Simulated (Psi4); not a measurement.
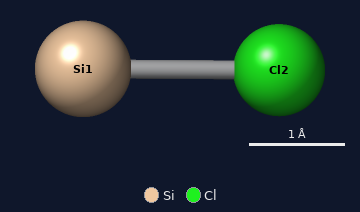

Figure 1. The structure as given in the input (ball-and-stick view, seen on its broad side; atoms are numbered from 1 in the order of the input).

**Run report: SiCl, energy and gradient calculation**

System: SiCl, multiplicity 4, SMILES [Si]Cl.
Method: HF/STO-3G, UHF (Psi4 1.11).

The geometry is that of the parent species in another charge or spin state. The geometry comes from this level: PBE0-D4/def2-TZVP.

Input (run.py)
```python
import psi4

psi4.set_memory('2200 MB')
psi4.set_num_threads(1)
psi4.set_output_file('clsi.out', False)

m = psi4.geometry("""
0 4
Si     1.66637939    -0.55493697     0.85438298
Cl    -1.66637939     0.55493697    -0.85438298
units au
symmetry c1
""")

psi4.set_options({
    'basis': 'STO-3G',
    'reference': 'uhf',
    'puream': True,
    'e_convergence': 1e-09,
    'd_convergence': 1e-08,
    'scf_type': 'pk',
    'maxiter': 100,
})

E, wfn = psi4.gradient('hf', return_wfn=True)
psi4.oeprop(wfn, 'WIBERG_LOWDIN_INDICES', 'LOWDIN_CHARGES', 'MULLIKEN_CHARGES', title='HF')
print('gradient / Eh bohr^-1')
print(E.np.round(6))
print(f'energy = {wfn.energy():.10f} Eh')
```

Hardware: 1 thread of Intel Xeon @ 2.70GHz, 189 GiB of memory available, shared host.

Launched with:
```bash
python run.py
```

The program's output
```
Psi4 1.11 release

gradient() will perform analytic gradient computation.

   => Loading Basis Set <=

    Name: STO-3G
    Role: ORBITAL
    Keyword: BASIS

         ---------------------------------------------------------
                                   SCF
                              UHF Reference
                        1 Threads,   2098 MiB Core
         ---------------------------------------------------------

  ==> Geometry <==

    Molecular point group: c1
    Full point group: C_inf_v

    Geometry (in Bohr), charge = 0, multiplicity = 4:

       Center              X                  Y                   Z               Mass
    ------------   -----------------  -----------------  -----------------  -----------------
         SI           0.000000000000     0.000000000000     2.170089045896    27.976926534650
         CL          -0.000000000000    -0.000000000000    -1.736185695390    34.968852682000

  Running in c1 symmetry.

  Rotational constants: A = ************  B =      0.25384  C =      0.25384 [cm^-1]
  Rotational constants: A = ************  B =   7609.82363  C =   7609.82363 [MHz]
  Nuclear repulsion =   60.927614098545583

  Charge       = 0
  Multiplicity = 4
  Electrons    = 31
  Nalpha       = 17
  Nbeta        = 14

  ==> Algorithm <==

  SCF Algorithm Type is PK.
  DIIS enabled.
  MOM disabled.
  Fractional occupation disabled.
  Guess Type is SAD.
  Energy threshold   = 1.00e-09
  Density threshold  = 1.00e-08
  Integral threshold = 1.00e-12

  ==> Primary Basis <==

  Basis Set: STO-3G
    Blend: STO-3G
    Number of shells: 10
    Number of basis functions: 18
    Number of Cartesian functions: 18
    Spherical Harmonics?: true
    Max angular momentum: 1

  ==> Integral Setup <==

  Using in-core PK algorithm.
   Calculation information:
      Number of atoms:                   2
      Number of AO shells:              10
      Number of primitives:             30
      Number of atomic orbitals:        18
      Number of basis functions:        18

      Integral cutoff                 1.00e-12
      Number of threads:                 1

  Performing in-core PK
  Using 29412 doubles for integral storage.
  We computed 1292 shell quartets total.
  Whereas there are 1540 unique shell quartets.

  ==> DiskJK: Disk-Based J/K Matrices <==

    J tasked:                  Yes
    K tasked:                  Yes
    wK tasked:                  No
    Memory [MiB]:             1573
    Schwarz Cutoff:          1E-12

  Minimum eigenvalue in the overlap matrix is 3.8983203007E-01.
  Reciprocal condition number of the overlap matrix is 2.3222176218E-01.
    Using symmetric orthogonalization.

  ==> Pre-Iterations <==

  SCF Guess: Superposition of Atomic Densities via on-the-fly atomic UHF (no occupation information).

   -------------------------
    Irrep   Nso     Nmo
   -------------------------
     A         18      18
   -------------------------
    Total      18      18
   -------------------------

  ==> Iterations <==

                        Total Energy        Delta E     RMS |[F,P]|

   @UHF iter SAD:  -739.17629966790400   -7.39176e+02   0.00000e+00
   @UHF iter   1:  -740.05035282119184   -8.74053e-01   5.16267e-03 ADIIS/DIIS
   @UHF iter   2:  -740.06227312797330   -1.19203e-02   1.06167e-03 ADIIS/DIIS
   @UHF iter   3:  -740.06292481109995   -6.51683e-04   3.10737e-04 ADIIS/DIIS
   @UHF iter   4:  -740.06299449260234   -6.96815e-05   4.08285e-05 DIIS
   @UHF iter   5:  -740.06299573393460   -1.24133e-06   7.63357e-06 DIIS
   @UHF iter   6:  -740.06299579571942   -6.17848e-08   4.11412e-06 DIIS
   @UHF iter   7:  -740.06299581986218   -2.41428e-08   1.12910e-06 DIIS
   @UHF iter   8:  -740.06299582124882   -1.38664e-09   1.04106e-07 DIIS
   @UHF iter   9:  -740.06299582125428   -5.45697e-12   1.61944e-08 DIIS
   @UHF iter  10:  -740.06299582125393    3.41061e-13   1.02864e-09 DIIS
  Energy and wave function converged.

  ==> Post-Iterations <==

   @Spin Contamination Metric:   2.173863487E-04
   @S^2 Expected:                3.750000000E+00
   @S^2 Observed:                3.750217386E+00
   @S   Expected:                1.500000000E+00
   @S   Observed:                1.500000000E+00

    Orbital Energies [Eh]
    ---------------------

    Alpha Occupied:

       1A   -103.614530     2A    -67.873506     3A    -10.306842
       4A     -7.752666     5A     -7.745347     6A     -7.745347
       7A     -5.904382     8A     -3.937298     9A     -3.937298
      10A     -3.918861    11A     -0.981591    12A     -0.635654
      13A     -0.396292    14A     -0.396292    15A     -0.389161
      16A     -0.212320    17A     -0.212320

    Alpha Virtual:

      18A      0.367702

    Beta Occupied:

       1A   -103.612755     2A    -67.845341     3A    -10.304374
       4A     -7.745944     5A     -7.742984     6A     -7.742984
       7A     -5.853337     8A     -3.889495     9A     -3.868711
      10A     -3.868711    11A     -0.951670    12A     -0.430516
      13A     -0.364869    14A     -0.364869

    Beta Virtual:

      15A      0.088263    16A      0.348294    17A      0.348294
      18A      0.502170

    Final Occupation by Irrep:
              A
    DOCC [    14 ]
    SOCC [     3 ]
    NA   [    17 ]
    NB   [    14 ]

  @UHF Final Energy:  -740.06299582125393

   => Energetics <=

    Nuclear Repulsion Energy =             60.9276140985455825
    One-Electron Energy =               -1151.4349504808894835
    Two-Electron Energy =                 350.4443405610900300
    Total Energy =                       -740.0629958212539350

  UHF NO Occupations:
  HONO-2 :   15  A 1.0000000
  HONO-1 :   16  A 1.0000000
  HONO-0 :   17  A 1.0000000
  LUNO+0 :   18  A 0.0001087

Computation Completed

Properties will be evaluated at   0.000000,   0.000000,   0.000000 [a0]

Properties computed using the SCF density matrix

 Multipole Moments:

 ------------------------------------------------------------------------------------
     Multipole            Electronic (a.u.)      Nuclear  (a.u.)        Total (a.u.)
 ------------------------------------------------------------------------------------

 L = 1.  Multiply by 2.5417464519 to convert [e a0] to [Debye]
 Dipole X            :          0.0000000            0.0000000            0.0000000
 Dipole Y            :          0.0000000            0.0000000            0.0000000
 Dipole Z            :          0.6650221            0.8660898            1.5311119
 Magnitude           :                                                    1.5311119

 ------------------------------------------------------------------------------------

	total time  =          1 seconds =       0.02 minutes

         ------------------------------------------------------------
                                   SCF GRAD
         ------------------------------------------------------------

  ==> Geometry <==

    Molecular point group: c1
    Full point group: C_inf_v

    Geometry (in Bohr), charge = 0, multiplicity = 4:

       Center              X                  Y                   Z               Mass
    ------------   -----------------  -----------------  -----------------  -----------------
         SI           0.000000000000     0.000000000000     2.170089045896    27.976926534650
         CL          -0.000000000000    -0.000000000000    -1.736185695390    34.968852682000

  Nuclear repulsion =   60.927614098545583

  ==> Basis Set <==

  Basis Set: STO-3G
    Blend: STO-3G
    Number of shells: 10
    Number of basis functions: 18
    Number of Cartesian functions: 18
    Spherical Harmonics?: true
    Max angular momentum: 1

  ==> DirectJKGrad: Integral-Direct SCF Gradients <==

    Gradient:                    1
    J tasked:                  Yes
    K tasked:                  Yes
    wK tasked:                  No
    Integrals threads:           1
    Schwarz Cutoff:          1E-12

  -Total Gradient:
     Atom            X                  Y                   Z
    ------   -----------------  -----------------  -----------------
       1        0.000000000000    -0.000000000000    -0.018450721060
       2       -0.000000000000     0.000000000000     0.018450721063

	total time  =          0 seconds =       0.00 minutes

Properties will be evaluated at   0.000000,   0.000000,   0.000000 [a0]

Properties computed using the HF density matrix

  Mulliken Charges: (a.u.)
   Center  Symbol    Alpha    Beta     Spin     Total
       1    SI     8.23764  5.39778  2.83986  0.36458
       2    CL     8.76236  8.60222  0.16014 -0.36458

   Total alpha = 17.00000, Total beta = 14.00000, Total charge =  0.00000

  Lowdin Charges: (a.u.)
   Center  Symbol    Alpha    Beta     Spin     Total
       1    SI     8.27407  5.43601  2.83806  0.28993
       2    CL     8.72593  8.56399  0.16194 -0.28993

  Total alpha = 17.00000, Total beta = 14.00000, Total charge =  0.00000

  Wiberg Bond Indices using Orthogonal Lowdin Orbitals:

  Total Bond Index:
  Irrep: 1 Size: 2 x 2

                 1                   2

    1     0.00000000000000     0.97470879369827
    2     0.97470879369827     0.00000000000000

  Alpha Contribution:
  Irrep: 1 Size: 2 x 2

                 1                   2

    1     0.00000000000000     0.39791004259317
    2     0.39791004259317     0.00000000000000

  Beta Contribution:
  Irrep: 1 Size: 2 x 2

                 1                   2

    1     0.00000000000000     0.57679875110510
    2     0.57679875110510     0.00000000000000

  Atomic Valences:

 #  #
 Irrep: 1
      1:    0.974708793698272
      2:    0.974708793698272
```

Standard output
```
gradient / Eh bohr^-1
[[ 0.       -0.       -0.018451]
 [-0.        0.        0.018451]]
energy = -740.0629958213 Eh
```

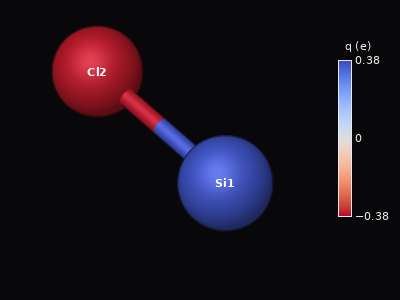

Figure 2. Mulliken charges, as the colour of each atom (ball-and-stick view, seen at an oblique angle; atoms are numbered from 1 in the order of the input). By element: Si +0.36 and Cl −0.36 e.

Summary

```tsv
quantity	value
outcome	converged
total energy	−740.062996 hartree
basis functions	18
largest force	0.949 eV/Å
⟨S²⟩	3.750
dipole moment	3.89 D
wall time	2.8 s
peak memory	0.18 GiB
```
